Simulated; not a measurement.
# C3H6FN: inputs that go wrong

2 inputs were typed for C3H6FN. Each is run as it stands; the log then has to tell whether the result can be used.

Method: the settings change from run to run; program: unnamed code, Gaussian basis.

## Step 1: The molecule

The structure was relaxed beforehand with PBE0-D4 in a triple-zeta def2 set.

SMILES `C=NC(C)F`, 11 atoms, charge 0, spin multiplicity 1.

Atoms are counted from 1 here; the program's logs count them from 0.

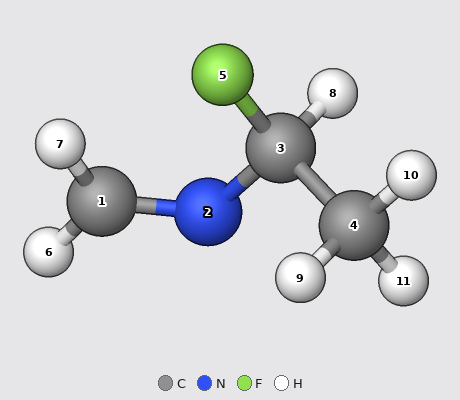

The structure; carbon grey, nitrogen blue, fluorine green, hydrogen white; atoms are numbered from 1 in the order of the file.

## Step 2: Attempt 1

Input file in.yaml:

```yaml
crystal:
  periodic: [true, true, true]
  atoms:
    - {symbol: C, position_ang: [-1.533182, 1.293162, 0.251433]}
    - {symbol: N, position_ang: [-0.763535, 0.383483, -0.409797]}
    - {symbol: C, position_ang: [0.349639, 0.065891, -0.435878]}
    - {symbol: C, position_ang: [0.479097, -1.259968, -0.007587]}
    - {symbol: F, position_ang: [1.271367, 1.171722, 0.358575]}
    - {symbol: H, position_ang: [-2.501477, 1.545219, 0.201648]}
    - {symbol: H, position_ang: [-1.040926, 2.101644, 0.526544]}
    - {symbol: H, position_ang: [0.897845, 0.353291, -1.315794]}
    - {symbol: H, position_ang: [0.480765, -1.241197, 1.222480]}
    - {symbol: H, position_ang: [1.707825, -1.401023, -0.025394]}
    - {symbol: H, position_ang: [0.147510, -2.067807, -0.394751]}
basis:
  gaussian: {orbitals: STO-3G, nuclear_model: gaussian}
magnetization: {spin_polarized: true, initial_magnetization: 2}
hamiltonian: {xc: {name: B97M-V}}
```

Launch:

```
dft run in.yaml --threads 4 --pin off --events-out ev --progress --plain --max-ram 10444MiB
```

The program printed:

```text
Error: YAML parse error: error: line 2 column 3: crystal: missing field `lattice` (a structure is typed as `lattice` and `atoms`, a molecule's as `atoms` in Å alone, or read from a run's directory, `checkpoint`)
 --> <input>:2:3
  |
1 | crystal:
2 |   periodic: [true, true, true]
  |   ^ crystal: missing field `lattice` (a structure is typed as `lattice` and `atoms`, a molecule's as `atoms` in Å alone, or read from a run's directory, `checkpoint`)
3 |   atoms:
4 |     - {symbol: C, position_ang: [-1.533182, 1.293162, 0.251433]}
  |
```

It took 0.05 s on 4 threads of Intel Xeon 6975P-C, shared host.

What is wrong: The program refused the input. The molecule is marked periodic without a cell. It also asks for charge 0 and multiplicity 3, another species or state than the molecule above. Its coordinates are also moved off the relaxed structure (shortest distance 0.96 Å, against 1.09 Å), and have to be restored too. To mend it, set periodic to false, or give a lattice, and set charge and spin to those of the species named.

## Step 3: Attempt 2

Input file in.yaml:

```yaml
crystal:
  periodic: [false, false, false]
  atoms:
    - {symbol: C, position_ang: [-1.392334, 1.300575, 0.198923]}
    - {symbol: N, position_ang: [-0.908213, 0.349564, -0.469124]}
    - {symbol: C, position_ang: [0.482906, 0.068471, -0.408619]}
    - {symbol: C, position_ang: [0.723925, -1.334625, 0.090968]}
    - {symbol: F, position_ang: [1.192560, 0.951504, 0.406881]}
    - {symbol: H, position_ang: [-2.463571, 1.485404, 0.135355]}
    - {symbol: H, position_ang: [-0.795413, 1.953888, 0.839053]}
    - {symbol: H, position_ang: [0.886553, 0.203386, -1.418602]}
    - {symbol: H, position_ang: [0.328893, -1.437169, 1.103383]}
    - {symbol: H, position_ang: [1.792882, -1.548440, 0.099578]}
    - {symbol: H, position_ang: [0.217211, -2.049658, -0.557197]}
basis:
  gaussian: {orbitals: def2-mTZVPP, final_grid: {core_spheres: 8, valence_spheres: 7, degree: 23}}
hamiltonian: {xc: {name: SPW92}}
smearing: {width: 0.1}
```

Same command.

The program printed:

```text
Error: YAML parse error: error: line 18 column 1: unknown field `smearing`, expected one of crystal, accuracy, basis, kpoints, hamiltonian, magnetization, projection, total_charge, correlation, batch, efield, external_charges, scf, relax, neb, saddle, md, ramp, phonons, dielectric, real_time, elastic, magnetic_configurations, gw, evaluate, workflow, output, checkpoint, execution
  --> <input>:18:1
   |
16 |   gaussian: {orbitals: def2-mTZVPP, final_grid: {core_spheres: 8,…
17 | hamiltonian: {xc: {name: SPW92}}
18 | smearing: {width: 0.1}
   | ^ unknown field `smearing`, expected one of crystal, accuracy, basis, kpoints, hamiltonian, magnetization, projection, total_charge, correlation, batch, efield, external_charges, scf, relax, neb, saddle, md, ramp, phonons, dielectric, real_time, elastic, magnetic_configurations, gw, evaluate, workflow, output, checkpoint, execution
```

It took 0.05 s on 4 threads of Intel Xeon 6975P-C, shared host.

**Diagnosis.** Refused before any calculation. The input holds a key that doesn't belong there. Cure: remove the key, or spell it as the input reference has it.

## Step 4: How the tries ended

```
attempt              level    ended                                            cause    time
      1      B97M-V/STO-3G  refused   the molecule is marked periodic without a cell  0.05 s
      2  SPW92/def2-mTZVPP  refused  the input holds a key that doesn't belong there  0.05 s
```

In words: 2 refused. A refusal costs next to no computing time.
